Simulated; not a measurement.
# Re2Sb: one candidate structure, part 2 of 4

Where does Re2Sb go from the start given, AlB2 type (P6/mmm, No. 191)?

DFT PBE, scalar-relativistic, plane waves, PAW. The steps go on from the part before.

**3. Coarse relaxation**

The input, input.yaml:

```yaml
crystal:
  lattice:
    - [3.8425916507, 0.0, 0.0]
    - [-1.9212958253, 3.3277819859, 0.0]
    - [0.0, 0.0, 4.1489776959]
  atoms:
    - { symbol: Re, position: [0.3333333333, 0.6666666667, 0.5] }
    - { symbol: Re, position: [0.6666666667, 0.3333333333, 0.5] }
    - { symbol: Sb, position: [0.0, 0.0, 0.0] }
basis:
  ecutwfc: 420
kpoints:
  mp_grid: { grid: [6, 6, 4] }
hamiltonian:
  xc: pbe
scf:
  occupations: { method: gaussian, width: 0.1 }
  lower_state_search: "off"
output:
  forces: true
  stress: true
  eigenvalues: true
relax:
  adjacent_minimum: "off"
  f_tol: 0.04
  max_steps: 70
  cell: { stress_tol: 0.4 }
```

Command:

```
$ dft run input.yaml --threads 1 --pin off --max-ram 2560MiB --backend cpu --events-out ev --progress --plain --runs-dir out
```

Output:

```text
Warning: RAYON_NUM_THREADS=1 ignored (pool sized by the plan → 1); use --threads N
Engine: dft, aarch64-unknown-linux-gnu
Pseudopotentials: kind: paw
Pseudopotential: Re, paw, valence charge 15, recommended cutoff 420 eV (normal), Re.paw
Pseudopotential: Sb, paw, valence charge 15, recommended cutoff 420 eV (normal), Sb.paw
Functional definition: PBE
  parameter kappa = 0.804
  parameter beta = 0.06672455060314922
  exchange = pbe_x(kappa = kappa, mu = beta*pi^2/3)
  correlation = pbe_c(beta = beta)
Crystal: 3 atoms, lattice volume = 53.054 Å³
Basis set: ecut = 420 eV, 1045 PW (Γ), exchange–correlation on 54×54×60 points (8 copies of the dense FFT grid, shifted against one another)
Bands: 27, of which v1, the nominal top of the filled ones, is band 23 counted from 1 (22 counted from 0)
Symmetry: 24 space group operations
Space group: P6/mmm (ITA 191), of the structure as read, at distance tolerance 3.8e-5 Å
k-points: 21 of 144
Non-local potential: Re, projectors of the file, l = 0: 3, l = 1: 2, l = 2: 2, l = 3: 1
Non-local potential: Sb, projectors of the file, l = 0: 2, l = 1: 2, l = 2: 2, l = 3: 2
PAW form: soft (Blöchl's): semilocal exchange-correlation on the pseudo side does not see the compensation charge
PAW one-centre angular grid: Re, 590 points (default); XC on 64 Gauss nodes
PAW one-centre angular grid: Sb, 590 points (default); XC on 64 Gauss nodes
Initial density: superposition of atomic densities (neutral atoms: chi_scale 0, normalization atom), corrected by the library's trained network
Initial wavefunctions: pseudopotential atomic-orbital guess
Functional: x = pbe(κ = 0.804, μ = 0.2195149727645171), c = pbe(β = 0.06672455060314922)
SCF iter   1: F=—  HF=-28215.754925 eV  |F-HF|=—  |Δ(HF+E_count)|=         —  Δρ=2.03e-2  dr2=3.78e-1  ethr=1.77e-3  ⟨swp⟩=5.5  Hψ=2218  notcnv=0
preconditioner: auto → Kerker (q_TF=auto, 2.654 Å⁻¹)  [metal: Δε(μ)=0.116 eV  Ē_g=6.641 eV  σ=0.100 eV  W_gap=0.46  n_scr=20 (ndim 8)  ℏωp=22.2 eV  f_vac=0.000  D(μ)=3.81/eV (n_scr^D=52)]
SCF iter   2: F=—  HF=-28215.685623 eV  |F-HF|=—  |Δ(HF+E_count)|=   6.93e-2  Δρ=1.18e-2  dr2=1.45e-1  ethr=8.40e-4  ⟨swp⟩=1.1  Hψ=741  notcnv=0  defer=1
preconditioner: auto → Resta (q_TF=auto, 2.654 Å⁻¹)  ε∞=12.2  [insulator: Δε(μ)=0.122 eV  Ē_g=6.644 eV  σ=0.100 eV  W_gap=0.56  n_scr=20 (ndim 8)  ℏωp=22.2 eV  f_vac=0.000  D(μ)=4.18/eV (n_scr^D=52)  ε∞_Penn≈12.2]
SCF iter   3: F=—  HF=-28215.644962 eV  |F-HF|=—  |Δ(HF+E_count)|=   4.07e-2  Δρ=2.16e-3  dr2=1.98e-3  ethr=3.22e-4  ⟨swp⟩=2.0  Hψ=845  notcnv=0  defer=1
SCF iter   4: F=—  HF=-28215.644541 eV  |F-HF|=—  |Δ(HF+E_count)|=   4.21e-4  Δρ=5.72e-4  dr2=1.91e-4  ethr=4.41e-6  ⟨swp⟩=2.6  Hψ=1095  notcnv=0  defer=2
SCF iter   5: F=—  HF=-28215.644479 eV  |F-HF|=—  |Δ(HF+E_count)|=   6.23e-5  Δρ=1.80e-4  dr2=1.57e-5  ethr=4.25e-7  ⟨swp⟩=2.0  Hψ=826  notcnv=0  defer=2
SCF iter   6: F=—  HF=-28215.644489 eV  |F-HF|=—  |Δ(HF+E_count)|=   1.01e-5  Δρ=5.94e-5  dr2=1.55e-6  ethr=3.48e-8  ⟨swp⟩=2.0  Hψ=766  notcnv=0  defer=2
SCF iter   7: F=-28215.644489 eV  HF=-28215.644489 eV  |F-HF|=5.20e-9  |Δ(HF+E_count)|=   1.92e-7  Δρ=8.63e-6  dr2=2.72e-8  ethr=2.22e-10  ⟨swp⟩=3.6  Hψ=2415  notcnv=0
SCF 1 converged in 7 iterations: F = -28215.644489 eV  dr2 = 2.72e-8
relax step   1: F+E_penalty+E_count = -28215.64448866 eV  Δ(F+E_penalty+E_count) = +0.000e0 eV  max|allowed force component| = 6.538e-16 eV/Å  Δτ_max = 0.0000 Å  P = +49.579 GPa  Ω = 53.054 Å³  (7 SCF iters, dr2 threshold 1.00e-7 eV, accepted)
Crystal: 3 atoms, lattice volume = 58.738 Å³
Basis set: ecut = 420 eV, 1153 PW (Γ), exchange–correlation on 54×54×60 points (8 copies of the dense FFT grid, shifted against one another)
Initial density: handed on by an earlier stage of this run
Initial wavefunctions: those handed on with the density
iter 1 solved again at ethr=6.10e-4 eV; its pass at ethr=3.10e-3 eV (dr2=2.75e-1 eV) is discarded
SCF iter   1: F=—  HF=-28217.217279 eV  |F-HF|=—  |Δ(HF+E_count)|=         —  Δρ=1.33e-2  dr2=2.75e-1  ethr=6.10e-4  ⟨swp⟩=1.0  Hψ=3132  notcnv=0
preconditioner: auto → Kerker (q_TF=auto, 2.610 Å⁻¹)  [metal: Δε(μ)=0.059 eV  Ē_g=5.955 eV  σ=0.100 eV  W_gap=0.32  n_scr=20 (ndim 8)  ℏωp=21.1 eV  f_vac=0.000  D(μ)=3.35/eV (n_scr^D=28)]
SCF iter   2: F=—  HF=-28217.181109 eV  |F-HF|=—  |Δ(HF+E_count)|=   3.62e-2  Δρ=7.86e-3  dr2=1.02e-1  ethr=6.10e-4  ⟨swp⟩=1.2  Hψ=572  notcnv=0
SCF iter   3: F=—  HF=-28217.158834 eV  |F-HF|=—  |Δ(HF+E_count)|=   2.23e-2  Δρ=1.29e-3  dr2=1.52e-3  ethr=2.27e-4  ⟨swp⟩=2.0  Hψ=820  notcnv=0
SCF iter   4: F=—  HF=-28217.158636 eV  |F-HF|=—  |Δ(HF+E_count)|=   1.98e-4  Δρ=2.90e-4  dr2=4.87e-5  ethr=3.37e-6  ⟨swp⟩=2.4  Hψ=980  notcnv=0
SCF iter   5: F=—  HF=-28217.158634 eV  |F-HF|=—  |Δ(HF+E_count)|=   1.78e-6  Δρ=1.24e-4  dr2=9.55e-6  ethr=1.08e-7  ⟨swp⟩=2.0  Hψ=806  notcnv=0
SCF iter   6: F=—  HF=-28217.158635 eV  |F-HF|=—  |Δ(HF+E_count)|=   1.29e-6  Δρ=2.78e-5  dr2=7.09e-7  ethr=2.12e-8  ⟨swp⟩=2.2  Hψ=846  notcnv=0
SCF iter   7: F=-28217.158635 eV  HF=-28217.158635 eV  |F-HF|=1.87e-8  |Δ(HF+E_count)|=   4.22e-8  Δρ=7.16e-6  dr2=4.03e-8  ethr=6.67e-10  ⟨swp⟩=5.4  Hψ=2113  notcnv=0
SCF 2 converged in 7 iterations: F = -28217.158635 eV  dr2 = 4.03e-8
relax step   2: F+E_penalty+E_count = -28217.15863528 eV  Δ(F+E_penalty+E_count) = -1.514e0 eV  max|allowed force component| = 2.714e-16 eV/Å  Δτ_max = 0.0000 Å  P = +15.561 GPa  Ω = 58.738 Å³  energy of the carried Pulay correction = -3.940e-3 eV  (7 SCF iters, dr2 threshold 3.00e-7 eV, accepted)
Crystal: 3 atoms, lattice volume = 59.746 Å³
Basis set: ecut = 420 eV, 1147 PW (Γ), exchange–correlation on 54×54×60 points (8 copies of the dense FFT grid, shifted against one another)
iter 1 solved again at ethr=7.20e-5 eV; its pass at ethr=3.10e-3 eV (dr2=3.24e-2 eV) is discarded
SCF iter   1: F=—  HF=-28217.592350 eV  |F-HF|=—  |Δ(HF+E_count)|=         —  Δρ=5.81e-3  dr2=3.29e-2  ethr=7.20e-5  ⟨swp⟩=1.0  Hψ=3133  notcnv=0
preconditioner: auto → Resta (q_TF=auto, 2.602 Å⁻¹)  ε∞=14.6  [insulator: Δε(μ)=0.128 eV  Ē_g=5.686 eV  σ=0.100 eV  W_gap=0.62  n_scr=20 (ndim 8)  ℏωp=20.9 eV  f_vac=0.000  D(μ)=2.30/eV (n_scr^D=20)  ε∞_Penn≈14.6]
SCF iter   2: F=—  HF=-28217.587695 eV  |F-HF|=—  |Δ(HF+E_count)|=   4.65e-3  Δρ=3.41e-3  dr2=1.22e-2  ethr=7.20e-5  ⟨swp⟩=1.2  Hψ=571  notcnv=0
SCF iter   3: F=—  HF=-28217.584800 eV  |F-HF|=—  |Δ(HF+E_count)|=   2.90e-3  Δρ=4.36e-4  dr2=1.19e-4  ethr=2.70e-5  ⟨swp⟩=2.0  Hψ=737  notcnv=0
SCF iter   4: F=—  HF=-28217.584788 eV  |F-HF|=—  |Δ(HF+E_count)|=   1.21e-5  Δρ=9.85e-5  dr2=8.03e-6  ethr=2.64e-7  ⟨swp⟩=2.3  Hψ=862  notcnv=0
SCF iter   5: F=—  HF=-28217.584788 eV  |F-HF|=—  |Δ(HF+E_count)|=   8.98e-8  Δρ=3.22e-5  dr2=6.96e-7  ethr=1.78e-8  ⟨swp⟩=2.0  Hψ=871  notcnv=0
SCF iter   6: F=-28217.584788 eV  HF=-28217.584788 eV  |F-HF|=2.54e-9  |Δ(HF+E_count)|=   3.17e-8  Δρ=6.94e-6  dr2=3.12e-8  ethr=6.67e-10  ⟨swp⟩=5.8  Hψ=2245  notcnv=0
SCF 3 converged in 6 iterations: F = -28217.584788 eV  dr2 = 3.12e-8
relax step   3: F+E_penalty+E_count = -28217.58478757 eV  Δ(F+E_penalty+E_count) = -4.262e-1 eV  max|allowed force component| = 1.789e-16 eV/Å  Δτ_max = 0.0000 Å  P = +3.653 GPa  Ω = 59.746 Å³  energy of the carried Pulay correction = -4.530e-3 eV  (6 SCF iters, dr2 threshold 3.00e-7 eV, accepted)
[... from here on, the SCF cycles and remarks between the steps are left out ...]
relax step   4: F+E_penalty+E_count = -28217.63138859 eV  Δ(F+E_penalty+E_count) = -4.660e-2 eV  max|allowed force component| = 4.626e-17 eV/Å  Δτ_max = 0.0000 Å  P = +0.824 GPa  Ω = 59.695 Å³  energy of the carried Pulay correction = -4.466e-3 eV  (6 SCF iters, dr2 threshold 3.00e-7 eV, accepted)
relax step   5: F+E_penalty+E_count = -28217.70147982 eV  Δ(F+E_penalty+E_count) = -7.009e-2 eV  max|allowed force component| = 1.203e-16 eV/Å  Δτ_max = 0.0000 Å  P = -0.458 GPa  Ω = 58.763 Å³  energy of the carried Pulay correction = -3.814e-3 eV  (6 SCF iters, dr2 threshold 3.00e-7 eV, accepted)
relax step   6: F+E_penalty+E_count = -28217.83589619 eV  Δ(F+E_penalty+E_count) = -1.344e-1 eV  max|allowed force component| = 1.434e-16 eV/Å  Δτ_max = 0.0000 Å  P = -0.982 GPa  Ω = 56.985 Å³  energy of the carried Pulay correction = -2.564e-3 eV  (6 SCF iters, dr2 threshold 3.00e-7 eV, accepted)
relax step   7: F+E_penalty+E_count = -28217.91053584 eV  Δ(F+E_penalty+E_count) = -7.464e-2 eV  max|allowed force component| = 9.252e-17 eV/Å  Δτ_max = 0.0000 Å  P = +0.545 GPa  Ω = 54.858 Å³  energy of the carried Pulay correction = -1.029e-3 eV  (6 SCF iters, dr2 threshold 3.00e-7 eV, accepted)
relax step   8: F+E_penalty+E_count = -28217.91947040 eV  Δ(F+E_penalty+E_count) = -8.935e-3 eV  max|allowed force component| = 1.018e-16 eV/Å  Δτ_max = 0.0000 Å  P = -0.768 GPa  Ω = 54.815 Å³  energy of the carried Pulay correction = -9.856e-4 eV  (6 SCF iters, dr2 threshold 3.00e-7 eV, accepted)
relax step   9: F+E_penalty+E_count = -28217.92260077 eV  Δ(F+E_penalty+E_count) = -3.130e-3 eV  max|allowed force component| = 3.701e-17 eV/Å  Δτ_max = 0.0000 Å  P = -0.520 GPa  Ω = 53.497 Å³  energy of the carried Pulay correction = +2.906e-6 eV  (6 SCF iters, dr2 threshold 3.00e-7 eV, accepted)
relax step  10: F+E_penalty+E_count = -28217.92661177 eV  Δ(F+E_penalty+E_count) = -4.011e-3 eV  max|allowed force component| = 6.014e-17 eV/Å  Δτ_max = 0.0000 Å  P = -0.176 GPa  Ω = 54.211 Å³  energy of the carried Pulay correction = -5.401e-4 eV  (6 SCF iters, dr2 threshold 3.00e-7 eV, accepted)
relax step  11: F+E_penalty+E_count = -28217.92890070 eV  Δ(F+E_penalty+E_count) = -2.289e-3 eV  max|allowed force component| = 8.789e-17 eV/Å  Δτ_max = 0.0000 Å  P = +0.041 GPa  Ω = 53.899 Å³  energy of the carried Pulay correction = -3.064e-4 eV  (6 SCF iters, dr2 threshold 3.00e-7 eV, accepted)
relax step  12: F+E_penalty+E_count = -28217.92398826 eV  Δ(F+E_penalty+E_count) = +4.912e-3 eV  max|allowed force component| = 5.860e-17 eV/Å  Δτ_max = 0.0000 Å  P = +0.191 GPa  Ω = 53.355 Å³  energy of the carried Pulay correction = +1.054e-4 eV  (6 SCF iters, rejected (line search))
relax step  13: F+E_penalty+E_count = -28217.92938099 eV  Δ(F+E_penalty+E_count) = -4.803e-4 eV  max|allowed force component| = 7.093e-17 eV/Å  Δτ_max = 0.0000 Å  P = -0.014 GPa  Ω = 53.828 Å³  energy of the carried Pulay correction = -2.524e-4 eV  (6 SCF iters, accepted)
relax step  14: F+E_penalty+E_count = -28217.95730058 eV  Δ(F+E_penalty+E_count) = -2.792e-2 eV  max|allowed force component| = 1.187e-16 eV/Å  Δτ_max = 0.0000 Å  P = +0.874 GPa  Ω = 53.828 Å³  stress off target by 1.44e0 GPa  SCF on the basis re-selected at this cell (its energy is not comparable with the rows above)  (6 SCF iters)
relax step  15: F+E_penalty+E_count = -28217.95917738 eV  Δ(F+E_penalty+E_count) = -1.877e-3 eV  max|allowed force component| = 5.397e-17 eV/Å  Δτ_max = 0.0000 Å  P = +0.200 GPa  Ω = 53.803 Å³  energy of the carried Pulay correction = +1.146e-5 eV  (6 SCF iters, dr2 threshold 3.00e-7 eV, accepted)
iter 1 solved again at ethr=6.04e-8 eV; its pass at ethr=3.10e-3 eV (dr2=2.72e-5 eV) is discarded
SCF iter   1: F=—  HF=-28217.959172 eV  |F-HF|=—  |Δ(HF+E_count)|=         —  Δρ=2.79e-5  dr2=4.63e-8  ethr=6.04e-8  ⟨swp⟩=4.1  Hψ=3750  notcnv=0
preconditioner: auto → Resta (q_TF=auto, 2.648 Å⁻¹)  ε∞=15.3  [insulator: Δε(μ)=0.179 eV  Ē_g=5.834 eV  σ=0.100 eV  W_gap=0.58  n_scr=20 (ndim 8)  ℏωp=22.1 eV  f_vac=0.000  D(μ)=2.54/eV (n_scr^D=26)  ε∞_Penn≈15.3]
SCF iter   2: F=—  HF=-28217.959156 eV  |F-HF|=—  |Δ(HF+E_count)|=   1.54e-5  Δρ=1.45e-5  dr2=1.20e-8  ethr=1.03e-10  ⟨swp⟩=2.2  Hψ=944  notcnv=0
iter 3 did not close the SCF: its close was put off for the readings that it lacked (scf_convergence_deferred on its scf_iter line)
SCF iter   3: F=-28217.959156 eV  HF=-28217.959156 eV  |F-HF|=2.18e-11  |Δ(HF+E_count)|=   3.89e-8  Δρ=7.21e-7  dr2=1.18e-10  ethr=2.67e-11  ⟨swp⟩=2.9  Hψ=1066  notcnv=0
iter 4 did not close the SCF: its close was put off for the readings that it lacked (scf_convergence_deferred on its scf_iter line)
SCF iter   4: F=-28217.959156 eV  HF=-28217.959156 eV  |F-HF|=3.64e-12  |Δ(HF+E_count)|=  2.18e-11  Δρ=1.53e-7  dr2=5.12e-12  ethr=1.00e-12  ⟨swp⟩=1.0  Hψ=567  notcnv=0
iter 5 did not close the SCF: its close was put off for the readings that it lacked (scf_convergence_deferred on its scf_iter line)
SCF iter   5: F=-28217.959156 eV  HF=-28217.959156 eV  |F-HF|=7.28e-12  |Δ(HF+E_count)|=  3.64e-12  Δρ=2.03e-8  dr2=1.48e-13  ethr=1.00e-12  ⟨swp⟩=1.0  Hψ=567  notcnv=0
iter 6 did not close the SCF: its close was put off for the readings that it lacked (scf_convergence_deferred on its scf_iter line)
SCF iter   6: F=-28217.959156 eV  HF=-28217.959156 eV  |F-HF|=7.28e-12  |Δ(HF+E_count)|=  7.28e-12  Δρ=5.38e-9  dr2=1.36e-14  ethr=1.00e-12  ⟨swp⟩=1.0  Hψ=567  notcnv=0
SCF iter   7: F=-28217.959156 eV  HF=-28217.959156 eV  |F-HF|=1.09e-11  |Δ(HF+E_count)|=    0.00e0  Δρ=1.15e-9  dr2=4.73e-16  ethr=1.00e-12  ⟨swp⟩=1.0  Hψ=1218  notcnv=0
SCF 16 converged in 7 iterations: F = -28217.959156 eV  dr2 = 4.73e-16
relax step  16: F+E_penalty+E_count = -28217.95915623 eV  Δ(F+E_penalty+E_count) = +2.115e-5 eV  max|allowed force component| = 7.556e-17 eV/Å  Δτ_max = 0.0000 Å  P = +0.199 GPa  Ω = 53.803 Å³  stress off target by 2.85e-1 GPa  SCF on the basis re-selected at this cell (its energy is not comparable with the rows above)  (7 SCF iters)
basis re-selected at this cell: Δ(F+E_penalty+E_count) = +2.115e-5 eV, ΔP = -0.000 GPa vs the last step (what re-selecting the basis moved, of the pressure what is left beyond the Pulay correction that the steps carried, after the strain that the cell walked since its last selection, with what the two solves' SCF thresholds leave and, on support functions, any second-order correction that the steps lacked; it is no measure of the basis error at this ecutwfc). This SCF's stress stands 2.85e-1 GPa from its target on what of the cell is left free (relax.cell.stress_tol is 4.00e-1 GPa) and its largest allowed force component is 7.56e-17 eV/Å (relax.f_tol is 4.00e-2 eV/Å): within both
SCF converged after 7 iterations
Free energy (F): -28217.959156 eV
Harris-Foulkes:  -28217.959156 eV  (|F-HF|=1.09e-11)
Internal energy: -28217.946459 eV  (E = F + TS)
E sigma→0 (E₀):  -28217.952808 eV
Entropy (-TS):   -0.012697 eV (-4.232 meV/atom)
Fermi energy:    19.314435 eV
--- Per-component energies (eV) ---
  E_band       = -318.261066
  E_kinetic    = 1288.104370
  E_local      = -3028.465478  (includes V_loc(G=0)·N_el)
  E_nonlocal   = 467.044213
  E_hartree    = 1221.932029
  E_xc         = -944.447370
  E_vxc        = -702.258925  (∫ρ·V_xc dr)
  E_paw        = -21897.086046  (= ΣΔE_a)
  E_vpaw       = -786.549156  (= ΣTr[D̂ρ^β])
  E_aug_tail   = -0.000148  (compensation charges beyond the density's cutoff)
  E_ewald      = -5325.028029
  E_smearing   = -0.012697  (= −TS)
  E_closure    = 0.000000  (closes the sum)
  Σ components = -28217.959156   (vs F -28217.959156, Δ=0.00e0)
--- Forces (eV/Å), atoms counted from 1 ---
  atom   1  Re     0.00000000     0.00000000     0.00000000
  atom   2  Re    -0.00000000     0.00000000    -0.00000000
  atom   3  Sb     0.00000000     0.00000000     0.00000000
  max |Σ_I F_I| component: 9.25e-18 eV/Å
--- Stress (GPa, compression-positive) ---
        0.156354       0.000000       0.000000
        0.000000       0.156354      -0.000000
        0.000000      -0.000000       0.285382
  P = ⅓ Tr σ = 0.1994 GPa (1.994 kbar)
--- Band table (eV; the first three rows and the last of 21) ---
  k-point 0: bands = ["-60.5347", "-60.3847", "-22.8613", "-22.8613", "-22.3530", "-22.1467", "-22.0158", "-22.0158", "-10.2280", "-10.1274", "-10.1274", "-10.0939", "-10.0939", "6.5111", "14.4541", "14.4541", "15.3362", "17.5520", "17.5620", "17.5620", "18.0193", "18.0193", "18.4699", "20.6345", "20.6345", "21.6398", "23.5820"]
  k-point 1: bands = ["-60.5321", "-60.3823", "-22.8528", "-22.8528", "-22.4311", "-22.2124", "-22.0105", "-22.0105", "-10.1607", "-10.1480", "-10.1480", "-10.0946", "-10.0946", "7.5458", "14.4783", "15.1028", "15.1028", "16.4889", "16.4889", "18.0249", "18.0249", "18.5229", "19.0724", "19.0724", "19.2987", "20.5327", "24.2407"]
  k-point 2: bands = ["-60.5294", "-60.3799", "-22.8443", "-22.8443", "-22.5083", "-22.2774", "-22.0054", "-22.0054", "-10.1685", "-10.1685", "-10.0953", "-10.0953", "-10.0929", "10.0045", "11.0641", "15.6970", "15.6970", "16.5771", "16.5771", "17.0654", "17.0654", "18.0859", "18.0859", "20.0823", "22.4880", "22.8403", "23.1638"]
  k-point 20: bands = ["-60.4550", "-60.4550", "-22.9505", "-22.4307", "-22.4307", "-22.3931", "-22.3931", "-21.8889", "-10.1692", "-10.1692", "-10.0919", "-10.0898", "-10.0898", "9.8093", "12.5961", "14.4033", "14.4033", "15.9820", "15.9820", "17.6242", "18.0525", "19.4925", "19.4925", "20.5599", "21.8041", "21.8041", "22.3296"]
--- Relaxed structure (14 steps of the walk, 13 accepted, 2 SCFs on fresh bases) ---
  F+E_penalty+E_count = -28217.95915623 eV   max|allowed force component| = 7.556e-17 eV/Å   (the final SCF, on the basis selected at the relaxed cell)
  cell:  # Å, volume = 53.8029 Å³
    - [4.420117396640047, -3.320615867909075e-11, 5.921725685909222e-18]
    - [-2.210058698291266, 3.827933953216422, -2.9608628429160837e-18]
    - [6.393889860118712e-18, 6.202426839805556e-34, 3.1798571456247466]
  atoms:
    - { symbol: Re, position: [0.3333333333333333, 0.6666666666666665, 0.5] }
    - { symbol: Re, position: [0.6666666666666667, 0.33333333333333326, 0.5] }
    - { symbol: Sb, position: [-1.943605063115287e-34, -5.458368735797589e-35, -1.0315418964748462e-35] }
```

Run time: 55 s. Hardware: 1 thread of Arm Neoverse N1, shared host; peak memory 0.33 GiB.

The steps of the relaxation:

| step | E - E(step 1) (eV/cell) | largest force component (eV/Å) | pressure (GPa) | volume (Å³) |
| --- | --- | --- | --- | --- |
| 1 | 0.0000 | 0.0000 | 49.58 | 53.05 |
| 2 | -1.5141 | 0.0000 | 15.56 | 58.74 |
| 3 | -1.9403 | 0.0000 | 3.65 | 59.75 |
| 4 | -1.9869 | 0.0000 | 0.82 | 59.70 |
| 5 | -2.0570 | 0.0000 | -0.46 | 58.76 |
| 6 | -2.1914 | 0.0000 | -0.98 | 56.99 |
| 7 | -2.2660 | 0.0000 | 0.54 | 54.86 |
| 8 | -2.2750 | 0.0000 | -0.77 | 54.81 |
| 9 | -2.2781 | 0.0000 | -0.52 | 53.50 |
| 10 | -2.2821 | 0.0000 | -0.18 | 54.21 |
| 11 | -2.2844 | 0.0000 | 0.04 | 53.90 |
| 12 | -2.2795 | 0.0000 | 0.19 | 53.36 |
| 13 | -2.2849 | 0.0000 | -0.01 | 53.83 |
| 14 | -2.3128 | 0.0000 | 0.87 | 53.83 |
| 15 | -2.3147 | 0.0000 | 0.20 | 53.80 |
| 16 | -2.3147 | 0.0000 | 0.20 | 53.80 |

Step 1 is the start. Steps 14, 16 each repeat the geometry before them on a plane-wave basis chosen anew, so the energy can jump there without any move. Step 12 was tried and not accepted.

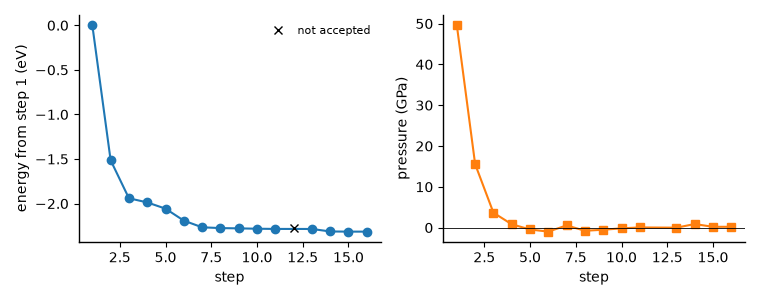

Energy and pressure along the relaxation.

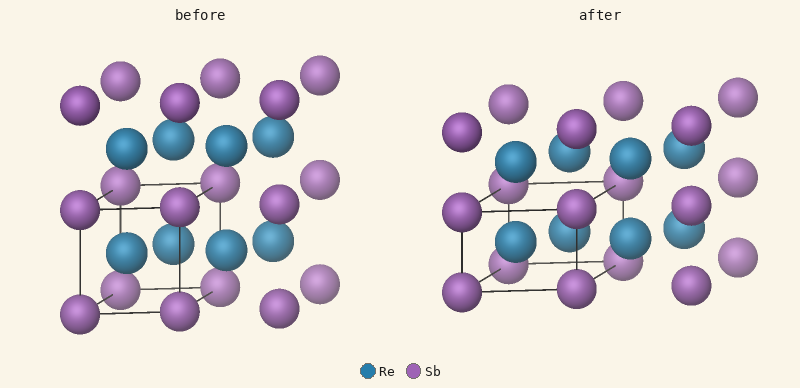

Before and after, at one scale.

|  | before | after | change |
| --- | --- | --- | --- |
| a (Å) | 3.843 | 4.420 | +15.0 % |
| b (Å) | 3.843 | 4.420 | +15.0 % |
| c (Å) | 4.149 | 3.180 | -23.4 % |
| volume (Å³/atom) | 17.68 | 17.93 | +1.4 % |
| shortest distance (Å) | 2.219 | 2.552 | +15.0 % |
| space group (0.01 Å) | P6/mmm | P6/mmm | same |

The run keeps the 24 symmetry operations of the start, so it could not have lowered the symmetry.

[end of part 2 of 4]
